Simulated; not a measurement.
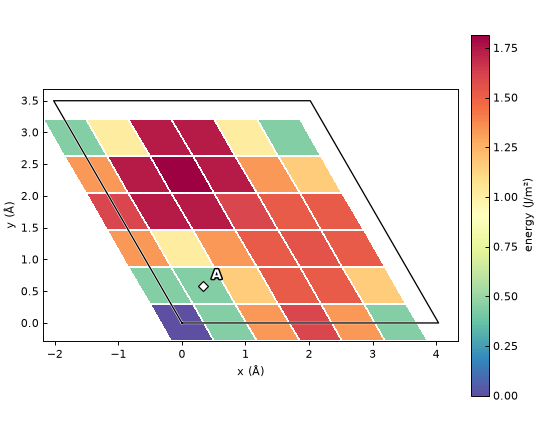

A bilayer of two AlAs sheets of the honeycomb type, the upper one turned by 180 degrees about the normal (4 atoms in the cell). The upper layer of a bilayer is slid over the lower one; relaxed at each slide: the heights of all atoms; the origin of the map has As4 above Al1. Places are given modulo a cell vector. The map is drawn in real space over the plane of the slide. The scan uses a 6 × 6 grid; 10 points were computed and 26 follow by symmetry. All energies are given in J/m² relative to the lowest grid point. The relaxed layer distance jumps between some neighbouring points. The calculation used an electronic-structure code, DFT PBE+D3(BJ), scalar-relativistic, plane waves, PAW. Settings: cutoff 420 eV, k-mesh 9×9×1, gaussian smearing 0.05 eV, no spin polarisation.

The picture shows one coloured cell a grid point, the outline of one cell of the plane, the point A.

Is A at rest? If not, where is it pushed?

Answer. A, at (1/6, 1/6) of the cell vectors, is not a stationary point. The computed force is 1.1 eV/Å in the plane, pointing down and left in the picture (components −0.7 and −0.8 eV/Å, for the cell of 14.12 Å², or 1.2 J/m² for each Å).

PAW datasets: the set soft_1.

Cost: the run behind this (4 atoms in its input) took 8.2 min of wall time on one thread of Intel Xeon 6975P-C (Granite Rapids). Command: `dft run input.yaml --threads 1 --pin off --max-ram 3072MiB --backend cpu --events-out ev --progress --plain --runs-dir out`. The host was shared, and the program was a development build.
